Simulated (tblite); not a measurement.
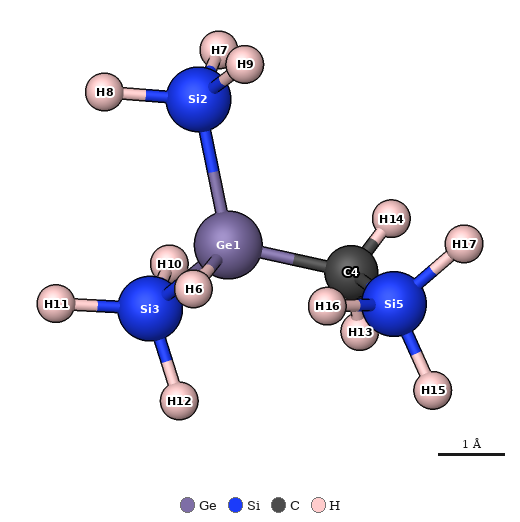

Figure 1. The structure as given in the input (ball-and-stick view, seen at a tilt; atoms are numbered from 1 in the order of the input). Sticks mark near contacts. Bond lengths as drawn: C–Ge 1.94 Å, C–H 1.12 to 1.15 Å, C–Si 1.84 Å, Ge–H 1.56 Å, Ge–Si 2.29 to 2.32 Å and H–Si 1.45 to 1.50 Å.

**Run report: CH₁₂GeSi₃, geometry relaxation (part 1 of 2)**

CH₁₂GeSi₃, SMILES [SiH3][CH2][GeH]([SiH3])[SiH3], computed with GFN2-xTB geometry optimisation, gas phase (tblite 0.8.0).

## The program's output
```
step      E/eV     max force
  0    -417.78284    2.199
  1    -417.91602    0.574
  2    -417.94972    0.535
  3    -417.96736    0.542
  4    -417.99508    0.408
  5    -418.00951    0.354
  6    -418.02596    0.282
  7    -418.03695    0.251
  8    -418.04749    0.241
  9    -418.05713    0.260
 10    -418.06676    0.276
 11    -418.07320    0.213
 12    -418.07682    0.126
 13    -418.07936    0.121
 14    -418.08180    0.138
 15    -418.08422    0.124
 16    -418.08624    0.119
 17    -418.08768    0.103
 18    -418.08881    0.098
 19    -418.08983    0.080
 20    -418.09079    0.100
 21    -418.09168    0.097
 22    -418.09260    0.108
 23    -418.09359    0.103
 24    -418.09462    0.079
 25    -418.09559    0.105
 26    -418.09651    0.094
 27    -418.09742    0.077
 28    -418.09831    0.079
 29    -418.09908    0.098
 30    -418.09969    0.088
 31    -418.10025    0.068
 32    -418.10086    0.069
 33    -418.10146    0.075
 34    -418.10194    0.067
 35    -418.10229    0.049
 36    -418.10259    0.050
 37    -418.10297    0.061
 38    -418.10350    0.100
 39    -418.10421    0.116
 40    -418.10500    0.089
 41    -418.10575    0.083
 42    -418.10653    0.087
 43    -418.10755    0.097
 44    -418.10886    0.130
 45    -418.11024    0.112
 46    -418.11129    0.081
 47    -418.11189    0.074
 48    -418.11225    0.061
 49    -418.11265    0.074
 50    -418.11314    0.067
 51    -418.11363    0.067
 52    -418.11400    0.050
 53    -418.11423    0.040
 54    -418.11439    0.033
 55    -418.11456    0.034
 56    -418.11478    0.045
 57    -418.11506    0.074
 58    -418.11540    0.089
 59    -418.11575    0.078
 60    -418.11609    0.045
 61    -418.11643    0.048
 62    -418.11686    0.066
 63    -418.11756    0.113
 64    -418.11868    0.148
 65    -418.12018    0.142
 66    -418.12164    0.083
 67    -418.12265    0.065
 68    -418.12335    0.066
 69    -418.12443    0.098
 70    -418.12651    0.145
 71    -418.12999    0.198
 72    -418.13033    0.245
 73    -418.13573    0.152
 74    -418.13732    0.091
 75    -418.13829    0.074
 76    -418.13877    0.072
 77    -418.14140    0.127
 78    -418.14347    0.119
 79    -418.14515    0.112
 80    -418.14582    0.077
 81    -418.14659    0.111
 82    -418.14739    0.093
 83    -418.15015    0.083
 84    -418.15086    0.069
 85    -418.15145    0.045
 86    -418.15176    0.043
 87    -418.15239    0.058
 88    -418.15323    0.091
 89    -418.15431    0.101
 90    -418.15534    0.079
 91    -418.15639    0.076
 92    -418.15767    0.075
 93    -418.15944    0.131
 94    -418.16135    0.140
 95    -418.16386    0.111
 96    -418.16612    0.120
 97    -418.16788    0.126
 98    -418.16961    0.097
 99    -418.17140    0.071
100    -418.17279    0.079
101    -418.17371    0.062
102    -418.17445    0.066
103    -418.17524    0.051
104    -418.17597    0.054
105    -418.17658    0.051
106    -418.17703    0.042
107    -418.17738    0.051
108    -418.17775    0.047
109    -418.17830    0.055
110    -418.17868    0.049
111    -418.17898    0.034
112    -418.17918    0.030
113    -418.17938    0.031
114    -418.17959    0.038
115    -418.17976    0.034
116    -418.17988    0.023
117    -418.17995    0.021
118    -418.18002    0.018
119    -418.18009    0.021
120    -418.18017    0.021
121    -418.18027    0.033
122    -418.18039    0.037
123    -418.18053    0.029
124    -418.18069    0.030
125    -418.18083    0.027
126    -418.18098    0.031
127    -418.18114    0.035
128    -418.18130    0.029
129    -418.18145    0.030
130    -418.18160    0.033
131    -418.18175    0.044
132    -418.18191    0.039
133    -418.18208    0.040
134    -418.18224    0.032
135    -418.18238    0.036
136    -418.18250    0.035
137    -418.18263    0.032
138    -418.18277    0.040
139    -418.18291    0.037
140    -418.18301    0.025
141    -418.18309    0.025
142    -418.18316    0.018
143    -418.18321    0.018
144    -418.18326    0.018
145    -418.18331    0.021
146    -418.18335    0.020
147    -418.18340    0.015
148    -418.18342    0.010
149    -418.18344    0.009
150    -418.18345    0.010
151    -418.18346    0.011
152    -418.18348    0.012
153    -418.18351    0.015
154    -418.18354    0.020
155    -418.18358    0.020
156    -418.18361    0.016
157    -418.18366    0.021
158    -418.18374    0.030
159    -418.18386    0.039
160    -418.18405    0.061
161    -418.18428    0.067
162    -418.18449    0.049
163    -418.18467    0.031
164    -418.18482    0.032
165    -418.18500    0.037
166    -418.18523    0.050
167    -418.18551    0.056
168    -418.18579    0.054
169    -418.18609    0.040
170    -418.18626    0.043
171    -418.18655    0.040
172    -418.18676    0.050
173    -418.18710    0.057
174    -418.18740    0.049
175    -418.18767    0.041
176    -418.18780    0.042
177    -418.18792    0.031
178    -418.18802    0.033
179    -418.18813    0.036
180    -418.18825    0.026
181    -418.18832    0.017
182    -418.18835    0.015
183    -418.18840    0.016
184    -418.18844    0.018
185    -418.18849    0.017
186    -418.18853    0.015
187    -418.18856    0.013
188    -418.18858    0.017
189    -418.18861    0.014
190    -418.18863    0.011
191    -418.18864    0.009
192    -418.18866    0.011
193    -418.18868    0.013
194    -418.18870    0.013
195    -418.18871    0.011
196    -418.18872    0.009
197    -418.18873    0.010
198    -418.18874    0.011
199    -418.18875    0.011
200    -418.18877    0.009
201    -418.18877    0.009
202    -418.18951    0.018
203    -418.18943    0.108
204    -418.19021    0.029
205    -418.19046    0.013
206    -418.19068    0.063
207    -418.19089    0.010
208    -418.19097    0.010
209    -418.19106    0.024
210    -418.19114    0.013
211    -418.19122    0.009
212    -418.19128    0.025
213    -418.19131    0.008
```

## Trajectory as extended XYZ (Å, eV, eV/Å), 28 frames, from step=0 to step=213
```
17
Properties=species:S:1:pos:R:3:forces:R:3 step=0 energy=-417.78284
Ge   -0.4340    0.0775    0.3689   -0.7550   0.0360   0.5680
Si   -0.6615    2.3612    0.3684    0.4210   0.7590   0.2830
Si   -2.4468   -1.0049   -0.0435    0.1170  -0.5360   0.4450
C     0.9853   -0.5777   -0.7771   -0.4590  -1.1110  -1.8420
Si    2.5203   -0.8816    0.1936    1.6620   0.0360   0.4260
H    -0.0547   -0.3155    1.8260   -0.0320   0.0520  -0.3160
H    -1.1760    2.8751   -0.9207    0.1760  -0.0210   0.2610
H    -1.6402    2.6896    1.4198    0.0820   0.0980  -0.1600
H     0.6431    2.9900    0.7609   -0.5430  -0.0480  -0.2690
H    -2.9840   -0.5615   -1.3169   -0.2060  -0.0380  -0.1810
H    -3.3994   -0.7048    1.0495    0.1020  -0.1520  -0.3130
H    -2.1320   -2.4599   -0.0799   -0.3410   0.3160  -0.0530
H     0.6670   -1.5966   -1.2008    0.2870   1.3480   0.3200
H     1.1956    0.0820   -1.6550   -0.3420  -0.4960   0.6600
H     2.9606   -2.2620    0.0597    0.0130  -0.2700  -0.0410
H     2.3564   -0.6257    1.6197    0.0210   0.0690   0.1160
H     3.6290   -0.0411   -0.3160   -0.2030  -0.0430   0.0970
17
Properties=species:S:1:pos:R:3:forces:R:3 step=8 energy=-418.04749
Ge   -0.4651    0.0889    0.3710   -0.0920  -0.0890   0.1380
Si   -0.6418    2.4074    0.4114    0.0960   0.2200   0.0130
Si   -2.4570   -1.0481   -0.0390   -0.0720  -0.1440   0.0620
C     1.0038   -0.6274   -0.7617    0.0670  -0.0210  -0.1510
Si    2.6250   -0.9102    0.1985   -0.0600   0.0710  -0.1210
H    -0.0582   -0.3161    1.7894   -0.0330  -0.0130   0.0410
H    -1.1275    2.9046   -0.8819    0.0420   0.0290   0.0400
H    -1.6485    2.7671    1.4177    0.0810   0.0660  -0.0360
H     0.6305    3.0745    0.7222   -0.1330   0.0070  -0.0210
H    -3.0286   -0.6090   -1.3103   -0.0710  -0.0390  -0.0720
H    -3.4369   -0.7557    1.0120   -0.0030  -0.0660  -0.0530
H    -2.2319   -2.4972   -0.0996   -0.0960   0.0420  -0.0150
H     0.6634   -1.5510   -1.2323    0.0370  -0.1080   0.1540
H     1.1434    0.0527   -1.6014    0.1510   0.1290   0.0330
H     2.9947   -2.3274    0.0570    0.0640   0.1250   0.0020
H     2.3975   -0.6107    1.6201    0.1250  -0.0390  -0.0670
H     3.6658    0.0018   -0.3168   -0.1020  -0.1690   0.0530
17
Properties=species:S:1:pos:R:3:forces:R:3 step=16 energy=-418.08624
Ge   -0.4981    0.0892    0.3886    0.0700  -0.0950  -0.0130
Si   -0.6265    2.4348    0.4197    0.0400   0.0530  -0.0020
Si   -2.4904   -1.0839   -0.0496    0.0120  -0.0260   0.0460
C     0.9995   -0.6199   -0.7513    0.0590  -0.0120   0.0110
Si    2.6303   -0.9122    0.1861    0.0280   0.0450  -0.0080
H    -0.0781   -0.3308    1.8101   -0.0680   0.0180  -0.0440
H    -1.0961    2.9396   -0.8726   -0.0080  -0.0020  -0.0480
H    -1.6193    2.8419    1.4156   -0.0060   0.0250   0.0280
H     0.6238    3.1365    0.7179    0.0160  -0.0540   0.0120
H    -3.0703   -0.6569   -1.3224   -0.0270   0.0070  -0.0630
H    -3.4778   -0.8069    0.9944   -0.0310  -0.0100   0.0090
H    -2.3100   -2.5364   -0.1162    0.0190   0.0060  -0.0040
H     0.6789   -1.5603   -1.2063   -0.0270   0.0580   0.0530
H     1.1722    0.0668   -1.5831   -0.0450  -0.0070   0.0560
H     3.0444   -2.3136    0.0442   -0.0100   0.0380  -0.0310
H     2.4678   -0.6210    1.6123    0.0130  -0.0090   0.0310
H     3.6782   -0.0226   -0.3311   -0.0340  -0.0350  -0.0330
17
Properties=species:S:1:pos:R:3:forces:R:3 step=24 energy=-418.09462
Ge   -0.5131    0.0912    0.3855   -0.0060  -0.0610   0.0490
Si   -0.6205    2.4414    0.4135    0.0400   0.0200   0.0190
Si   -2.5055   -1.0932   -0.0553    0.0370  -0.0150   0.0290
C     1.0053   -0.6119   -0.7270   -0.0610   0.0210   0.0280
Si    2.6453   -0.8988    0.1953   -0.0320   0.0190  -0.0680
H    -0.1269   -0.3327    1.8131   -0.0270   0.0210  -0.0060
H    -1.0826    2.9416   -0.8856    0.0160   0.0050   0.0020
H    -1.5954    2.8746    1.4169   -0.0180   0.0100   0.0000
H     0.6446    3.1113    0.7260    0.0060  -0.0440  -0.0280
H    -3.0842   -0.6782   -1.3335   -0.0270   0.0140  -0.0460
H    -3.5012   -0.8310    0.9869   -0.0010   0.0010  -0.0130
H    -2.3140   -2.5448   -0.1222    0.0260   0.0100   0.0010
H     0.6749   -1.5529   -1.1723    0.0410   0.0400  -0.0020
H     1.1619    0.0790   -1.5581   -0.0020  -0.0520   0.0200
H     3.0557   -2.2947    0.0160    0.0020  -0.0240   0.0070
H     2.5029   -0.6288    1.6292    0.0260   0.0160  -0.0240
H     3.6813   -0.0279   -0.3719   -0.0210   0.0210   0.0320
17
Properties=species:S:1:pos:R:3:forces:R:3 step=32 energy=-418.10086
Ge   -0.5420    0.0901    0.4043    0.0250  -0.0440   0.0150
Si   -0.6097    2.4398    0.4170    0.0360   0.0120   0.0040
Si   -2.5184   -1.1038   -0.0699    0.0400  -0.0080   0.0360
C     0.9904   -0.6033   -0.6933   -0.0460  -0.0080  -0.0420
Si    2.6511   -0.8878    0.1856   -0.0240   0.0300  -0.0170
H    -0.1853   -0.3279    1.8383    0.0110  -0.0020   0.0090
H    -1.0513    2.9431   -0.8882    0.0130   0.0040   0.0030
H    -1.5779    2.9110    1.4107    0.0170   0.0120  -0.0050
H     0.6866    3.0546    0.7144   -0.0180  -0.0110  -0.0060
H    -3.1000   -0.6958   -1.3498   -0.0070   0.0030  -0.0350
H    -3.5210   -0.8528    0.9675   -0.0140  -0.0080  -0.0070
H    -2.2908   -2.5502   -0.1275    0.0000   0.0010  -0.0120
H     0.6771   -1.5460   -1.1439   -0.0340  -0.0180   0.0040
H     1.1380    0.0831   -1.5287   -0.0120   0.0170   0.0010
H     3.0588   -2.2818   -0.0077    0.0140  -0.0310  -0.0040
H     2.5534   -0.6220    1.6196   -0.0110   0.0220   0.0640
H     3.6694   -0.0063   -0.3919    0.0090   0.0290  -0.0080
17
Properties=species:S:1:pos:R:3:forces:R:3 step=40 energy=-418.10500
Ge   -0.5507    0.0780    0.4352   -0.0290   0.0420  -0.0730
Si   -0.5871    2.4280    0.4179    0.0340   0.0430   0.0170
Si   -2.5156   -1.1114   -0.0746   -0.0090  -0.0340   0.0270
C     0.9645   -0.6095   -0.6842   -0.0080   0.0060  -0.0040
Si    2.6376   -0.8669    0.1835    0.0070   0.0090  -0.0150
H    -0.1997   -0.3339    1.8666    0.0350  -0.0290   0.0460
H    -1.0125    2.9426   -0.8875    0.0080  -0.0260  -0.0190
H    -1.5409    2.9449    1.4012    0.0020  -0.0020   0.0190
H     0.7232    3.0137    0.7078    0.0070  -0.0040   0.0040
H    -3.0896   -0.7134   -1.3601    0.0110   0.0330  -0.0520
H    -3.5424   -0.8790    0.9412   -0.0220  -0.0060   0.0240
H    -2.2724   -2.5533   -0.1448    0.0050  -0.0310   0.0030
H     0.6465   -1.5521   -1.1346    0.0270   0.0120   0.0290
H     1.0958    0.0856   -1.5160   -0.0100  -0.0170   0.0050
H     3.0610   -2.2564   -0.0170    0.0080  -0.0150   0.0070
H     2.5673   -0.6000    1.6233   -0.0380   0.0060  -0.0130
H     3.6436    0.0272   -0.4015   -0.0270   0.0120  -0.0040
17
Properties=species:S:1:pos:R:3:forces:R:3 step=48 energy=-418.11225
Ge   -0.5814    0.0754    0.4790   -0.0080  -0.0010  -0.0600
Si   -0.5305    2.4296    0.4269    0.0100  -0.0400   0.0250
Si   -2.5242   -1.1405   -0.0777    0.0250   0.0080   0.0120
C     0.9133   -0.6129   -0.6638    0.0090   0.0030  -0.0140
Si    2.6054   -0.8261    0.1741    0.0100   0.0130   0.0000
H    -0.1926   -0.3600    1.8973   -0.0200  -0.0010   0.0240
H    -0.9328    2.9129   -0.8997    0.0160  -0.0060   0.0270
H    -1.4606    3.0027    1.4021    0.0030   0.0130  -0.0020
H     0.8076    2.9547    0.7093   -0.0140   0.0030  -0.0110
H    -3.0351   -0.7248   -1.3869   -0.0110   0.0160  -0.0020
H    -3.5932   -0.9400    0.9034    0.0050  -0.0190  -0.0170
H    -2.2448   -2.5769   -0.1736   -0.0130   0.0130   0.0260
H     0.6072   -1.5672   -1.0962    0.0030   0.0070   0.0240
H     1.0136    0.0753   -1.5052    0.0080  -0.0250  -0.0240
H     3.0700   -2.2046   -0.0200    0.0010   0.0150  -0.0010
H     2.5357   -0.5550    1.6136   -0.0130   0.0020  -0.0080
H     3.5711    0.1017   -0.4262   -0.0120  -0.0010   0.0020
17
Properties=species:S:1:pos:R:3:forces:R:3 step=56 energy=-418.11478
Ge   -0.5926    0.0729    0.4886   -0.0410  -0.0070  -0.0190
Si   -0.5042    2.4216    0.4418    0.0060  -0.0220  -0.0060
Si   -2.5266   -1.1489   -0.0843    0.0080   0.0040   0.0100
C     0.8964   -0.6146   -0.6578   -0.0040  -0.0180  -0.0140
Si    2.5948   -0.8001    0.1693    0.0220   0.0040   0.0070
H    -0.2172   -0.3684    1.9097    0.0020  -0.0110   0.0080
H    -0.8872    2.8962   -0.8905   -0.0140   0.0180  -0.0270
H    -1.4203    3.0359    1.4022   -0.0130   0.0060   0.0260
H     0.8444    2.9220    0.7069    0.0280   0.0100   0.0200
H    -3.0213   -0.7243   -1.3973   -0.0120  -0.0050  -0.0010
H    -3.6160   -0.9767    0.8788    0.0070   0.0130  -0.0020
H    -2.2364   -2.5839   -0.1713   -0.0020   0.0160  -0.0030
H     0.5937   -1.5799   -1.0657    0.0030  -0.0180   0.0030
H     0.9829    0.0556   -1.5150   -0.0030  -0.0150  -0.0110
H     3.0770   -2.1720   -0.0268    0.0100   0.0100  -0.0010
H     2.5216   -0.5326    1.6090    0.0020   0.0090  -0.0040
H     3.5397    0.1412   -0.4412   -0.0010   0.0060   0.0120
17
Properties=species:S:1:pos:R:3:forces:R:3 step=64 energy=-418.11868
Ge   -0.6069    0.0639    0.4718    0.0270   0.1240   0.0760
Si   -0.4680    2.4228    0.4544   -0.0110  -0.1120   0.0010
Si   -2.5418   -1.1467   -0.0942    0.0040   0.0180  -0.0080
C     0.8798   -0.6498   -0.6630    0.0100  -0.0120  -0.0120
Si    2.5863   -0.7600    0.1620    0.0490  -0.0120   0.0200
H    -0.2535   -0.3938    1.8998    0.0120   0.0080  -0.0480
H    -0.8496    2.9031   -0.8785    0.0160   0.0330   0.0130
H    -1.3699    3.0521    1.4224    0.0030  -0.0250  -0.0090
H     0.8909    2.8911    0.7364   -0.0100  -0.0040  -0.0160
H    -3.0353   -0.7307   -1.4071   -0.0320   0.0020  -0.0510
H    -3.6348   -0.9819    0.8616   -0.0240   0.0250   0.0370
H    -2.2336   -2.5748   -0.1697   -0.0070  -0.0580  -0.0160
H     0.5936   -1.6403   -1.0209    0.0010  -0.0030   0.0240
H     0.9432   -0.0215   -1.5535    0.0030  -0.0050   0.0010
H     3.1184   -2.1157   -0.0319    0.0050   0.0400   0.0090
H     2.4984   -0.4862    1.6005    0.0000  -0.0110  -0.0130
H     3.5112    0.2125   -0.4339   -0.0450  -0.0060  -0.0080
17
Properties=species:S:1:pos:R:3:forces:R:3 step=72 energy=-418.13033
Ge   -0.6543    0.0549    0.4187    0.1700  -0.0670  -0.0300
Si   -0.3438    2.3844    0.4952   -0.0070   0.1310  -0.0200
Si   -2.6066   -1.1291   -0.1574   -0.1650  -0.0490  -0.0960
C     0.8387   -0.7661   -0.6457    0.0290  -0.0780  -0.0990
Si    2.5699   -0.6123    0.1413   -0.1460  -0.0420  -0.1010
H    -0.3352   -0.4639    1.8330   -0.0270   0.0440   0.0030
H    -0.6742    2.9840   -0.8060    0.0080  -0.0330   0.0470
H    -1.2055    3.0332    1.4920    0.0320  -0.0590  -0.0370
H     1.0452    2.7485    0.8000   -0.0610  -0.0440  -0.0060
H    -3.1399   -0.7712   -1.4878    0.0900  -0.0210   0.1910
H    -3.6867   -0.9508    0.8250    0.0820   0.0060  -0.0900
H    -2.2748   -2.5615   -0.1922   -0.0570   0.0620  -0.0160
H     0.5985   -1.8308   -0.7724    0.0800   0.2110   0.0070
H     0.8359   -0.3336   -1.6561    0.0210  -0.0980   0.2240
H     3.3046   -1.8733   -0.0405   -0.0180   0.0670  -0.0200
H     2.4274   -0.3574    1.5769    0.0430   0.0070   0.0360
H     3.3291    0.4894   -0.4675   -0.0740  -0.0390   0.0080
17
Properties=species:S:1:pos:R:3:forces:R:3 step=80 energy=-418.14582
Ge   -0.6557    0.0435    0.3808   -0.0190  -0.0370  -0.0030
Si   -0.2949    2.3712    0.4972   -0.0130  -0.0280  -0.0150
Si   -2.6288   -1.1245   -0.1885   -0.0460   0.0020  -0.0100
C     0.8361   -0.8328   -0.6227    0.0150  -0.0410   0.0280
Si    2.5499   -0.5531    0.1375    0.0610   0.0370  -0.0250
H    -0.3888   -0.4548    1.8135    0.0020   0.0230   0.0040
H    -0.5971    3.0352   -0.7759   -0.0120  -0.0260   0.0170
H    -1.1462    2.9785    1.5252    0.0250  -0.0060  -0.0270
H     1.1061    2.6542    0.8215   -0.0360   0.0110   0.0080
H    -3.1801   -0.7708   -1.4996    0.0490   0.0440  -0.0150
H    -3.6941   -0.9039    0.7909   -0.0020   0.0110   0.0230
H    -2.3550   -2.5652   -0.2229    0.0000   0.0090   0.0040
H     0.6371   -1.9059   -0.6414   -0.0300   0.0090  -0.0320
H     0.8193   -0.4986   -1.6631    0.0220  -0.0260   0.0690
H     3.4026   -1.7293   -0.0730   -0.0220   0.0060  -0.0240
H     2.4475   -0.3103    1.5807    0.0030  -0.0100  -0.0140
H     3.1706    0.6108   -0.5037    0.0030   0.0240   0.0120
17
Properties=species:S:1:pos:R:3:forces:R:3 step=88 energy=-418.15323
Ge   -0.6564    0.0207    0.3759   -0.0040  -0.0210   0.0280
Si   -0.2914    2.3430    0.4869    0.0140   0.0440   0.0060
Si   -2.6414   -1.1183   -0.1925   -0.0390   0.0210  -0.0160
C     0.8419   -0.8736   -0.5989    0.0180   0.0320   0.0060
Si    2.5544   -0.5317    0.1326    0.0740   0.0530  -0.0100
H    -0.4085   -0.4281    1.8256    0.0190  -0.0320   0.0130
H    -0.5926    3.0262   -0.7761   -0.0050  -0.0340   0.0110
H    -1.1302    2.9493    1.5250   -0.0140  -0.0080  -0.0250
H     1.1043    2.6307    0.8312   -0.0270  -0.0020  -0.0240
H    -3.1480   -0.7191   -1.5094    0.0060   0.0020   0.0090
H    -3.7022   -0.8763    0.7879   -0.0020   0.0100  -0.0130
H    -2.4075   -2.5657   -0.2349    0.0000   0.0170  -0.0090
H     0.6539   -1.9474   -0.6106   -0.0100  -0.0160   0.0240
H     0.8336   -0.5531   -1.6417   -0.0470  -0.0080  -0.0190
H     3.4327   -1.6790   -0.1153    0.0260  -0.0020  -0.0230
H     2.4760   -0.3031    1.5776   -0.0010  -0.0160   0.0180
H     3.1097    0.6696   -0.5069   -0.0070  -0.0380   0.0250
```

Timing: the GFN2-xTB geometry optimisation behind this (17 atoms in its input) took 11 s of wall time on one thread of AMD EPYC 7R43. The host was shared with other jobs.
